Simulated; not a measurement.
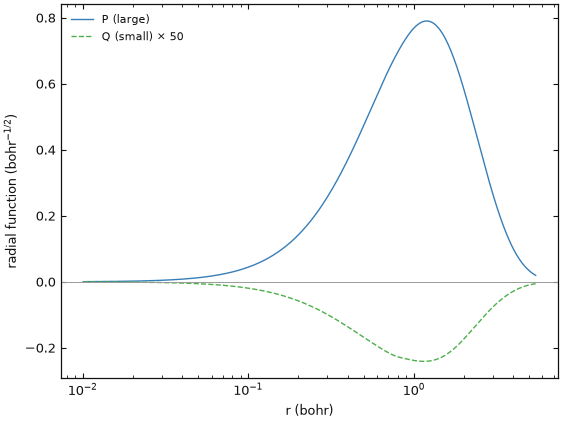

System: the boron ion B²⁺, configuration 1s1.75 2s1.25. Computed with the in-house radial solver: Dirac Kohn-Sham, PBE, spin-unpolarised, spherical densities, finite nucleus.

```
Z 5
configuration 1s1.75 2s1.25 2p0 3s0
relativity Dirac
functional pbe,pbe
spin unpolarised
j_filling average
nucleus finite rms 2.406 fm
c 137.035999084
```

Launched within a batch that task.json describes:
```bash
python run_ks.py task.json out
```

The plot shows the large and small radial components of the 2p3/2 spinor.

Question: Describe it and give its main numbers.

Answer: The spinor has κ = −2: the large component has l = 1 and 0 radial nodes, the small one has l = 2. The small component carries 0.0038 % of the norm; ⟨r⟩ = 1.52 bohr and the eigenvalue is −27.2 eV.

Timing: the run behind this took 0.05 s of wall time on one thread (processor not recorded).
